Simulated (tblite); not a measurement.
# Run report: CF3, geometry relaxation

System: CF3, multiplicity 2, SMILES F[C](F)F.
Method: GFN2-xTB geometry optimisation, gas phase (tblite 0.8.0).

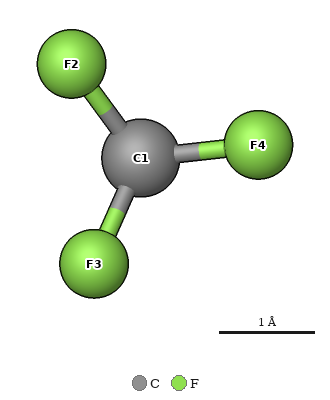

The starting structure (ball-and-stick view, seen on its broad side; atoms are numbered from 1 in the order of the input). Bond lengths as drawn: C–F 1.31 to 1.33 Å.

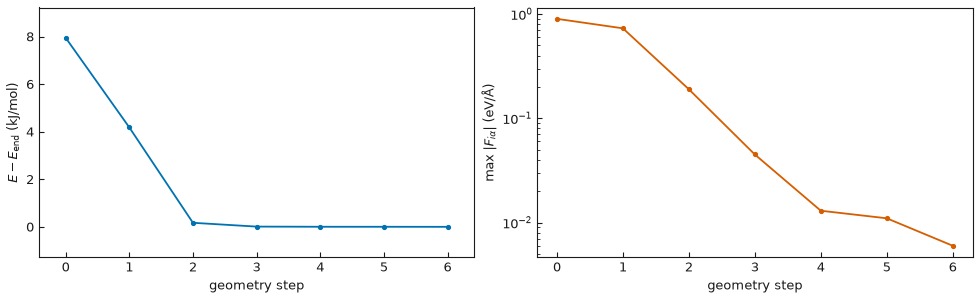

Progress of the relaxation, step by step (steps are counted from 0).

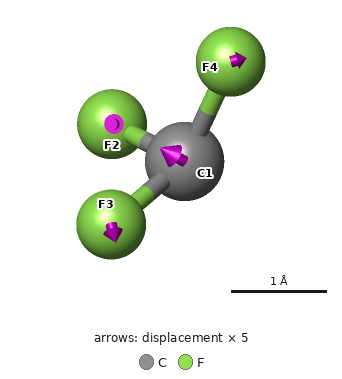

The starting structure with the displacements as pink arrows, magnified 5 times (ball-and-stick view, seen at a tilt). The two geometries are laid on each other by the best rigid fit. The atom that moves furthest after the best rigid fit is C1 (0.066 Å). Largest moves by element: C 0.066 Å, F 0.044 Å. Among the contacts that change: C1–F2 1.309 → 1.320 Å, C1–F3 1.325 → 1.320 Å. Among the angles that change: F2–C1–F3 107.1° → 112.2°, F3–C1–F4 108.1° → 112.2°, F2–C1–F4 109.5° → 112.2°. After 6 geometry steps the energy has fallen by 7.95 kJ/mol. Largest force component: 0.9 eV/Å at the start, 0.006 eV/Å at the end. (Atoms are counted from 1 in the order of the input.)

These pictures come from the run below.

**Input file**
```
{"job": {"kind": "relax", "xc": "GFN2-xTB", "basis": "xTB"}, "charge": 0, "multiplicity": 2}
C      0.005400    -1.071500     0.427500
F      0.266700    -1.182800     1.705100
F     -1.302800    -1.227800     0.282500
F      0.607600    -2.037800    -0.230200
```

The first line tells a small driver script what to run in tblite; the rest is the geometry in Å.

Launch command:
```bash
OMP_NUM_THREADS=1 python <driver script> task.json out
```

**Log**
```
step      E/eV     max force
  0    -442.10127    1.186
  1    -442.14033    0.857
  2    -442.18190    0.262
  3    -442.18356    0.049
  4    -442.18363    0.016
  5    -442.18364    0.013
  6    -442.18366    0.007
```

**Trajectory as extended XYZ (Å, eV, eV/Å), 7 frames, from step=0 to step=6**
```
4
Properties=species:S:1:pos:R:3:forces:R:3 step=0 energy=-442.10127
C     0.0054   -1.0715    0.4275   -0.7570  -0.9000   0.1550
F     0.2667   -1.1828    1.7051    0.5410   0.4070   0.7020
F    -1.3028   -1.2278    0.2825   -0.3140   0.4850  -0.3770
F     0.6076   -2.0378   -0.2302    0.5300   0.0080  -0.4790
4
Properties=species:S:1:pos:R:3:forces:R:3 step=1 energy=-442.14033
C    -0.0054   -1.0843    0.4297   -0.2990  -0.7300   0.3340
F     0.2744   -1.1770    1.7151    0.3400   0.3130   0.2540
F    -1.3073   -1.2209    0.2771   -0.3720   0.3340  -0.2950
F     0.6152   -2.0377   -0.2370    0.3310   0.0830  -0.2920
4
Properties=species:S:1:pos:R:3:forces:R:3 step=2 energy=-442.18190
C    -0.0219   -1.1187    0.4438    0.0820  -0.1900   0.1610
F     0.2912   -1.1621    1.7295    0.0310   0.0480  -0.1200
F    -1.3239   -1.2047    0.2632   -0.1060   0.0480  -0.0650
F     0.6315   -2.0344   -0.2516   -0.0070   0.0940   0.0250
4
Properties=species:S:1:pos:R:3:forces:R:3 step=3 energy=-442.18356
C    -0.0232   -1.1260    0.4477    0.0040  -0.0310   0.0380
F     0.2939   -1.1595    1.7298    0.0120   0.0000  -0.0450
F    -1.3274   -1.2018    0.2604   -0.0070   0.0060  -0.0170
F     0.6335   -2.0326   -0.2531   -0.0100   0.0250   0.0240
4
Properties=species:S:1:pos:R:3:forces:R:3 step=4 energy=-442.18363
C    -0.0235   -1.1272    0.4486   -0.0070   0.0050   0.0010
F     0.2945   -1.1592    1.7294    0.0130  -0.0070  -0.0060
F    -1.3279   -1.2014    0.2598   -0.0040  -0.0020  -0.0090
F     0.6337   -2.0321   -0.2530   -0.0030   0.0040   0.0130
4
Properties=species:S:1:pos:R:3:forces:R:3 step=5 energy=-442.18364
C    -0.0236   -1.1272    0.4487   -0.0060   0.0080  -0.0020
F     0.2947   -1.1593    1.7293    0.0110  -0.0060   0.0000
F    -1.3280   -1.2014    0.2596   -0.0040  -0.0020  -0.0070
F     0.6337   -2.0320   -0.2527   -0.0010   0.0000   0.0090
4
Properties=species:S:1:pos:R:3:forces:R:3 step=6 energy=-442.18366
C    -0.0240   -1.1270    0.4488   -0.0020   0.0060  -0.0040
F     0.2954   -1.1596    1.7291    0.0030  -0.0020   0.0050
F    -1.3282   -1.2014    0.2591   -0.0020  -0.0010  -0.0010
F     0.6336   -2.0318   -0.2521    0.0010  -0.0030   0.0000
```

**Key numbers**

- outcome: converged
- total energy: −442.1837 eV
- hardware: 1 CPU thread, shared host
- peak memory: 0.43 GiB

Cost: the GFN2-xTB geometry optimisation behind this (4 atoms in its input) took 0.02 s on one thread of Arm Neoverse V1. The machine was shared with other jobs, which can slow a run.
